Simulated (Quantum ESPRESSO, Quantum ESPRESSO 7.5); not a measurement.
**From contact to tunnelling: MgO(001) barriers between TiN(100) leads**

Wanted: T at the Fermi level along a series, and its decay constant, for MgO(001) barriers between TiN(100) leads.

Main program and level: Quantum ESPRESSO 7.5; plane-wave DFT, PBE, PseudoDojo norm-conserving pseudopotentials.

## 1. The starting structure

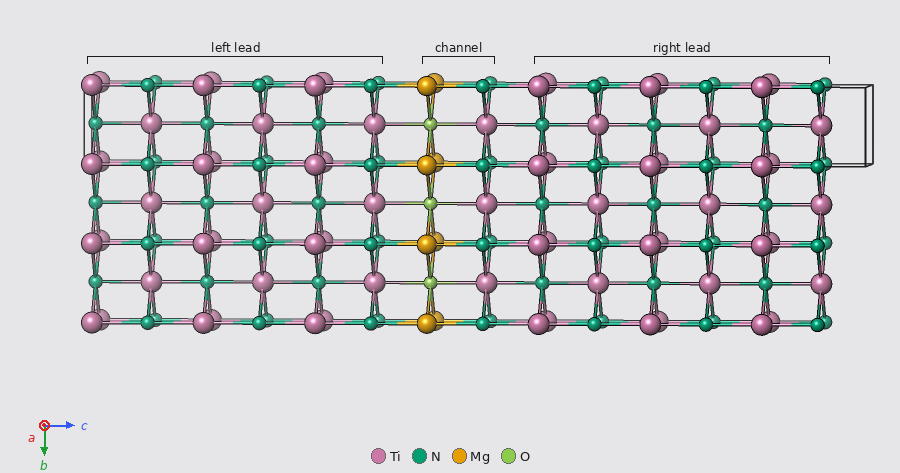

The starting structure, seen from the side, with the c axis across the page (titanium pink, nitrogen teal, magnesium orange, oxygen green). 1×3×1 cells are drawn. Some periodic images of atoms are drawn too.

The cell holds 28 atoms: 13 Ti, 13 N, 1 Mg and 1 O. Cell: a = 3.005 Å, b = 3.005 Å, c = 29.765 Å, α = 90.0°, β = 90.0°, γ = 90.0°. It derives from MgO. Regions: left lead, 12 atoms (6 Ti and 6 N); channel, 4 atoms (1 Mg, 1 O, 1 Ti and 1 N); right lead, 12 atoms (6 Ti and 6 N). The structure is stacked along c, and the current runs across the ab planes.

This run has no spin polarisation although its electron count is odd. A spin-polarised state was not tried and may lie lower.

## 2. Self-consistent run, 1 layer

One periodic cell holds a stretch of lead, the junction and more lead; the atoms stay as built.

j0.scf.in

```
&control
  prefix = 'j0.scf'
  outdir = './out'
  pseudo_dir = './pseudo'
  calculation = 'scf'
  tprnfor = .true.
/
&system
  ibrav = 0
  nat = 28
  ntyp = 4
  ecutwfc = 76
  ecutrho = 304
  occupations = 'smearing'
  smearing = 'mv'
  degauss = 0.01
/
&electrons
  conv_thr = 1e-07
  mixing_beta = 0.25
  electron_maxstep = 120
  mixing_mode = 'local-TF'
/
ATOMIC_SPECIES
  Ti  47.8670  Ti.dojo-sr-pbe-0.4.1-standard.upf
  N   14.0070  N.dojo-sr-pbe-0.4.1-standard.upf
  Mg  24.3050  Mg.dojo-sr-pbe-0.4.1-standard.upf
  O   15.9990  O.dojo-sr-pbe-0.4.1-standard.upf
CELL_PARAMETERS angstrom
  3.00520382004283 0.00000000000000 0.00000000000000
  0.00000000000000 3.00520382004283 0.00000000000000
  0.00000000000000 0.00000000000000 29.76503532179931
ATOMIC_POSITIONS crystal
  Ti  0.000000000000 0.000000000000 0.000000000000
  N   0.500000000000 0.500000000000 0.000000000000
  Ti  0.500000000000 0.500000000000 0.071392490451
  N   0.000000000000 0.000000000000 0.071392490451
  Ti  0.000000000000 0.000000000000 0.142784980903
  N   0.500000000000 0.500000000000 0.142784980903
  Ti  0.500000000000 0.500000000000 0.214177471354
  N   0.000000000000 0.000000000000 0.214177471354
  Ti  0.000000000000 0.000000000000 0.285569961806
  N   0.500000000000 0.500000000000 0.285569961806
  Ti  0.500000000000 0.500000000000 0.356962452257
  N   0.000000000000 0.000000000000 0.356962452257
  Mg  0.000000000000 0.000000000000 0.428607509549
  O   0.500000000000 0.500000000000 0.428607509549
  Ti  0.500000000000 0.500000000000 0.500252566840
  N   0.000000000000 0.000000000000 0.500252566840
  Ti  0.000000000000 0.000000000000 0.571645057291
  N   0.500000000000 0.500000000000 0.571645057291
  Ti  0.500000000000 0.500000000000 0.643037547743
  N   0.000000000000 0.000000000000 0.643037547743
  Ti  0.000000000000 0.000000000000 0.714430038194
  N   0.500000000000 0.500000000000 0.714430038194
  Ti  0.500000000000 0.500000000000 0.785822528646
  N   0.000000000000 0.000000000000 0.785822528646
  Ti  0.000000000000 0.000000000000 0.857215019097
  N   0.500000000000 0.500000000000 0.857215019097
  Ti  0.500000000000 0.500000000000 0.928607509549
  N   0.000000000000 0.000000000000 0.928607509549
K_POINTS automatic
  8 8 1 0 0 0
```

The run is started by

```bash
> OMP_NUM_THREADS=1 mpirun -n 8 pw.x -nk 4 -in j0.scf.in > j0.scf.out
```

Output:

```text
Program PWSCF v.7.5 starts
[citation notice left out]

     Parallel version (MPI & OpenMP), running on       8 processor cores
     Number of MPI processes:                 8
     Threads/MPI process:                     1

     MPI processes distributed on     1 nodes
[...]
Current dimensions of program PWSCF are:
     Max number of different atomic species (ntypx) = 10
     Max number of k-points (npk) =  40000
     Max angular momentum in pseudopotentials (lmaxx) =  4
     Message from routine setup:
     using ibrav=0 with symmetry is DISCOURAGED, use correct ibrav instead

     K-points division:     npool     =       4
     R & G space division:  proc/nbgrp/npool/nimage =       2
     Subspace diagonalization in iterative solution of the eigenvalue problem:
     a serial algorithm will be used

     Parallelization info
     --------------------
     sticks:   dense  smooth     PW     G-vecs:    dense   smooth      PW
     Min         388     388    116                81140    81140   13162
     Max         389     389    117                81173    81173   13177
     Sum         777     777    233               162313   162313   26339

     Using Slab Decomposition

     bravais-lattice index     =            0
     lattice parameter (alat)  =       5.6790  a.u.
     unit-cell volume          =    1814.0567 (a.u.)^3
     number of atoms/cell      =           28
     number of atomic types    =            4
     number of electrons       =       237.00
     number of Kohn-Sham states=          143
     kinetic-energy cutoff     =      76.0000  Ry
     charge density cutoff     =     304.0000  Ry
     scf convergence threshold =      1.0E-07
     mixing beta               =       0.2500
     number of iterations used =            8  local-TF  mixing
     Exchange-correlation= PBE
                           (   1   4   3   4   0   0   0)

     celldm(1)=   5.679012  celldm(2)=   0.000000  celldm(3)=   0.000000
     celldm(4)=   0.000000  celldm(5)=   0.000000  celldm(6)=   0.000000

     crystal axes: (cart. coord. in units of alat)
               a(1) = (   1.000000   0.000000   0.000000 )
               a(2) = (   0.000000   1.000000   0.000000 )
               a(3) = (   0.000000   0.000000   9.904498 )

     reciprocal axes: (cart. coord. in units 2 pi/alat)
               b(1) = (  1.000000  0.000000  0.000000 )
               b(2) = (  0.000000  1.000000  0.000000 )
               b(3) = (  0.000000  0.000000  0.100964 )

     PseudoPot. # 1 for Ti read from file:
     ./pseudo/Ti.dojo-sr-pbe-0.4.1-standard.upf
     Pseudo is Norm-conserving + core correction, Zval = 12.0
     Generated using ONCVPSP code by D. R. Hamann
     Using radial grid of 1586 points,  6 beta functions with:
                l(1) =   0
                l(2) =   0
                l(3) =   1
                l(4) =   1
                l(5) =   2
                l(6) =   2

     PseudoPot. # 2 for N  read from file:
     ./pseudo/N.dojo-sr-pbe-0.4.1-standard.upf
     Pseudo is Norm-conserving + core correction, Zval =  5.0
     Generated using ONCVPSP code by D. R. Hamann
     Using radial grid of 1058 points,  4 beta functions with:
                l(1) =   0
                l(2) =   0
                l(3) =   1
                l(4) =   1

     PseudoPot. # 3 for Mg read from file:
     ./pseudo/Mg.dojo-sr-pbe-0.4.1-standard.upf
     Pseudo is Norm-conserving, Zval = 10.0
     Generated using ONCVPSP code by D. R. Hamann
     Using radial grid of 1510 points,  4 beta functions with:
                l(1) =   0
                l(2) =   0
                l(3) =   1
                l(4) =   1

     PseudoPot. # 4 for O  read from file:
     ./pseudo/O.dojo-sr-pbe-0.4.1-standard.upf
     Pseudo is Norm-conserving + core correction, Zval =  6.0
     Generated using ONCVPSP code by D. R. Hamann
     Using radial grid of  936 points,  5 beta functions with:
                l(1) =   0
                l(2) =   0
                l(3) =   1
                l(4) =   1
                l(5) =   2

     atomic species   valence    mass     pseudopotential
     Ti               12.00    47.86700     Ti( 1.00)
     N                 5.00    14.00700     N ( 1.00)
     Mg               10.00    24.30500     Mg( 1.00)
     O                 6.00    15.99900     O ( 1.00)

      8 Sym. Ops. (no inversion) found

   Cartesian axes

     site n.     atom                  positions (alat units)
         1        Ti     tau(   1) = (   0.0000000   0.0000000   0.0000000  )
         2        N      tau(   2) = (   0.5000000   0.5000000   0.0000000  )
         3        Ti     tau(   3) = (   0.5000000   0.5000000   0.7071068  )
         4        N      tau(   4) = (   0.0000000   0.0000000   0.7071068  )
         5        Ti     tau(   5) = (   0.0000000   0.0000000   1.4142136  )
         6        N      tau(   6) = (   0.5000000   0.5000000   1.4142136  )
         7        Ti     tau(   7) = (   0.5000000   0.5000000   2.1213203  )
         8        N      tau(   8) = (   0.0000000   0.0000000   2.1213203  )
         9        Ti     tau(   9) = (   0.0000000   0.0000000   2.8284271  )
        10        N      tau(  10) = (   0.5000000   0.5000000   2.8284271  )
        11        Ti     tau(  11) = (   0.5000000   0.5000000   3.5355339  )
        12        N      tau(  12) = (   0.0000000   0.0000000   3.5355339  )
        13        Mg     tau(  13) = (   0.0000000   0.0000000   4.2451422  )
        14        O      tau(  14) = (   0.5000000   0.5000000   4.2451422  )
        15        Ti     tau(  15) = (   0.5000000   0.5000000   4.9547506  )
        16        N      tau(  16) = (   0.0000000   0.0000000   4.9547506  )
        17        Ti     tau(  17) = (   0.0000000   0.0000000   5.6618573  )
        18        N      tau(  18) = (   0.5000000   0.5000000   5.6618573  )
        19        Ti     tau(  19) = (   0.5000000   0.5000000   6.3689641  )
        20        N      tau(  20) = (   0.0000000   0.0000000   6.3689641  )
        21        Ti     tau(  21) = (   0.0000000   0.0000000   7.0760709  )
        22        N      tau(  22) = (   0.5000000   0.5000000   7.0760709  )
        23        Ti     tau(  23) = (   0.5000000   0.5000000   7.7831777  )
        24        N      tau(  24) = (   0.0000000   0.0000000   7.7831777  )
        25        Ti     tau(  25) = (   0.0000000   0.0000000   8.4902845  )
        26        N      tau(  26) = (   0.5000000   0.5000000   8.4902845  )
        27        Ti     tau(  27) = (   0.5000000   0.5000000   9.1973913  )
[...]
10.8949  10.9267  11.1643  11.2306  11.3634  11.4045  11.5023  11.5292
    11.5578  11.5923  11.6475  11.7701  11.8658  11.9006  12.0733  12.0801
    12.0977  12.1128  12.1193  12.1453  12.1641  12.2007  12.2168  12.3158
    12.4057  12.4119  12.5358  12.5628  12.6331  12.7153  12.9947  13.1365
    16.2196  16.2423  16.2847  16.3544  16.4425  16.5590  16.5722  16.6821
    16.7504  16.8434  16.9266  16.9325  17.0153  17.0483  17.1093  17.2199
    17.2624  17.3029  17.3821  17.4011  17.4307  17.4986  17.7088  17.9055
    18.0662  18.1201  18.3763  18.3789  18.4215  18.4810  18.6218

          k = 0.0000 0.3750 0.0000 ( 20278 PWs)   bands (ev):

   -59.5707 -41.2302 -41.2299 -41.1287 -41.1287 -41.1173 -41.1095 -41.0960
   -41.0912 -41.0799 -41.0745 -41.0736 -41.0705 -41.0693 -26.3950 -26.3550
   -26.3372 -17.7769 -17.7715 -17.7680 -17.7633 -17.7459 -17.7412 -17.7095
   -17.7050 -17.6758 -17.6660 -17.6393 -17.6137 -17.5688 -17.5338 -17.5195
   -17.4645 -17.4127 -17.3613 -17.3483 -17.3479 -17.3149 -17.3091 -17.2876
   -17.2863 -17.2856 -17.2788 -17.2756 -17.2671 -17.2607 -17.2505 -17.2483
   -17.2407 -17.2382 -17.2320 -17.2286 -17.2250 -17.2191 -17.2101 -17.2065
    -3.5416   1.0295   1.1036   1.2272   1.3779   1.5362   1.6657   1.6928
     1.7088   1.7499   1.7941   1.8282   1.8510   1.8669   8.4885   8.9970
     9.0682   9.1913   9.2082   9.2431   9.5582   9.6624   9.7085   9.7609
     9.9107  10.2327  10.2876  10.5002  10.5493  11.1829  11.1957  11.1960
    11.2018  11.2042  11.2937  11.3267  11.4333  11.4449  11.4688  11.4778
    11.4983  11.5352  11.5670  11.5796  11.5884  11.6093  11.6298  11.6358
    11.6863  11.7739  11.7943  11.8731  11.9969  12.0384  12.2748  12.4603
    17.0572  17.2016  17.3282  17.5026  17.5851  17.6079  17.6105  17.6165
    17.6445  17.6454  17.6806  17.7395  17.7491  17.7562  17.7702  17.8721
    17.9148  18.0355  18.0535  18.0963  18.1536  18.1965  18.2085  18.2534
    18.2675  18.2851  18.3076  18.3292  18.3692  18.4129  18.4166

          k = 0.0000-0.5000 0.0000 ( 20364 PWs)   bands (ev):

   -59.5704 -41.2246 -41.2243 -41.1174 -41.1174 -41.0963 -41.0962 -41.0857
   -41.0835 -41.0834 -41.0821 -41.0821 -41.0728 -41.0728 -26.4012 -26.3543
   -26.3367 -17.8147 -17.8133 -17.8069 -17.8066 -17.7845 -17.7802 -17.7527
   -17.7436 -17.7225 -17.6968 -17.6838 -17.6570 -17.6428 -17.5208 -17.5154
   -17.4018 -17.3877 -17.3584 -17.3522 -17.3381 -17.3377 -17.3183 -17.3124
   -17.2845 -17.2713 -17.2618 -17.2618 -17.2561 -17.2440 -17.2433 -17.2428
   -17.2426 -17.2342 -17.2327 -17.2326 -17.2308 -17.2308 -17.2302 -17.2302
    -3.4602   1.5507   1.5535   1.6012   1.6242   1.7005   1.7032   1.8081
     1.8386   1.9015   1.9213   2.0072   2.0241   2.0261   8.1783   8.6651
     8.6683   8.7437   8.9163   9.0315   9.0549   9.1535   9.4417   9.5261
     9.5572   9.5948   9.7416   9.7814  10.5988  11.2107  11.2152  11.2206
    11.2249  11.2326  11.2599  11.2843  11.2912  11.3049  11.3065  11.3171
    11.3410  11.3647  11.3861  11.4117  11.4461  11.4535  11.4571  11.5153
    11.5154  11.5236  11.5238  11.5447  11.6012  11.6172  11.6723  12.2726
    17.5697  17.6440  17.7148  17.7168  17.7541  17.9038  17.9611  18.0068
    18.0349  18.0675  18.0694  18.0819  18.0915  18.1076  18.1291  18.1963
    18.2187  18.2207  18.2500  18.2844  18.3142  18.3185  18.3218  18.3235
    18.3279  18.3452  18.3951  18.5454  18.5563  18.6392  18.6528

          k = 0.1250 0.1250 0.0000 ( 20227 PWs)   bands (ev):

   -59.5722 -41.2516 -41.2514 -41.1671 -41.1653 -41.1579 -41.1427 -41.1210
   -41.1070 -41.0881 -41.0806 -41.0746 -41.0647 -41.0598 -26.3651 -26.3640
   -26.3393 -17.7063 -17.6935 -17.6583 -17.6516 -17.6376 -17.6122 -17.5695
   -17.5279 -17.4820 -17.4522 -17.4520 -17.4517 -17.4294 -17.4267 -17.4137
   -17.4070 -17.3986 -17.3798 -17.3778 -17.3753 -17.3434 -17.3431 -17.3415
   -17.3122 -17.3026 -17.3000 -17.2818 -17.2778 -17.2682 -17.2631 -17.2463
   -17.2454 -17.2267 -17.2262 -17.2157 -17.2087 -17.2057 -17.1941 -17.1930
    -3.8418   0.0027   0.0881   0.2438   0.4153   0.6377   0.8280   1.0174
     1.1419   1.2129   1.2311   1.2408   1.2570   1.2590   9.4915  10.0517
    10.1970  10.2207  10.4585  10.5337  10.6424  10.6459  10.8384  11.0335
    11.3680  11.5683  12.0056  12.0379  12.0576  12.0980  12.1593  12.2181
    12.2257  12.2372  12.2429  12.2502  12.2569  12.2572  12.2786  12.2937
    12.3638  12.3700  12.4153  12.4950  12.4978  12.5328  12.6306  12.6980
    12.9578  13.1136  13.1466  13.3950  13.4807  13.6519  13.8505  13.8815
    15.5796  15.6029  15.6534  15.7019  15.7555  15.8314  15.9731  16.0226
    16.1474  16.2394  16.3739  16.4372  16.7236  16.8450  17.0945  17.0961
    17.1292  17.1449  17.1921  17.2641  17.4188  17.4679  17.5063  17.6600
    17.9364  17.9812  17.9947  18.1315  18.1643  18.1992  18.3656

[...]
the Fermi energy is    16.7009 ev

!    total energy              =   -1968.33424660 Ry
     estimated scf accuracy    <       0.00000004 Ry
     smearing contrib. (-TS)   =      -0.00167497 Ry
     internal energy E=F+TS    =   -1968.33257163 Ry

     The total energy is F=E-TS. E is the sum of the following terms:
     one-electron contribution =    -419.42994969 Ry
     hartree contribution      =     340.95102010 Ry
     xc contribution           =    -332.52593701 Ry
     ewald contribution        =   -1557.32770503 Ry

     convergence has been achieved in  25 iterations

     Forces acting on atoms (cartesian axes, Ry/au):

     atom    1 type  1   force =     0.00000000    0.00000000   -0.00029927
     atom    2 type  2   force =     0.00000000    0.00000000    0.00027541
     atom    3 type  1   force =     0.00000000    0.00000000    0.00392495
     atom    4 type  2   force =     0.00000000    0.00000000   -0.00286760
     atom    5 type  1   force =     0.00000000    0.00000000   -0.00435125
     atom    6 type  2   force =     0.00000000    0.00000000    0.00302914
     atom    7 type  1   force =     0.00000000    0.00000000    0.00144843
     atom    8 type  2   force =     0.00000000    0.00000000   -0.00174444
     atom    9 type  1   force =     0.00000000    0.00000000    0.00452463
     atom   10 type  2   force =     0.00000000    0.00000000    0.00824451
     atom   11 type  1   force =     0.00000000    0.00000000   -0.06287835
     atom   12 type  2   force =     0.00000000    0.00000000    0.02588136
     atom   13 type  3   force =     0.00000000    0.00000000   -0.00052439
     atom   14 type  4   force =     0.00000000    0.00000000   -0.00007873
     atom   15 type  1   force =     0.00000000    0.00000000    0.06291196
     atom   16 type  2   force =     0.00000000    0.00000000   -0.02583458
     atom   17 type  1   force =     0.00000000    0.00000000   -0.00447813
     atom   18 type  2   force =     0.00000000    0.00000000   -0.00819822
     atom   19 type  1   force =     0.00000000    0.00000000   -0.00139802
     atom   20 type  2   force =     0.00000000    0.00000000    0.00179387
     atom   21 type  1   force =     0.00000000    0.00000000    0.00440276
     atom   22 type  2   force =     0.00000000    0.00000000   -0.00297856
     atom   23 type  1   force =     0.00000000    0.00000000   -0.00387632
     atom   24 type  2   force =     0.00000000    0.00000000    0.00291623
     atom   25 type  1   force =     0.00000000    0.00000000    0.00034385
     atom   26 type  2   force =     0.00000000    0.00000000   -0.00023120
     atom   27 type  1   force =     0.00000000    0.00000000    0.00002110
     atom   28 type  2   force =     0.00000000    0.00000000    0.00002087

     Total force =     0.097668     Total SCF correction =     0.000392

[...]
=------------------------------------------------------------------------------=
   JOB DONE.
=------------------------------------------------------------------------------=
```

Wall time 11 min (8 MPI ranks of Arm Neoverse N1, shared host); peak memory 2.8 GiB; 89 min of CPU time.

This step gave:

```
free energy  : -26780.5517 eV
Fermi energy : 16.70 eV
```

The run needed 25 iterations to bring the estimated error under 1e-07 Ry; the largest force on any atom, held or free, is 1.62 eV/Å.

[end of part 1 of 5]

[Logs are printed without paths, hosts, clocks, repeated set-up lines and the standing remarks that a program may print on its own settings, such as how far it seeks lower states.]

[Hosts, paths, dates, database ids (printed as entryN), source tags and the programs' standing remarks are cut or masked in the printed files.]

[Maps of the electrostatic potential energy from the unnamed code leave out the sawtooth potential of an applied field or a dipole correction, so their vacuum need not be flat; planar profiles and work functions include it.]
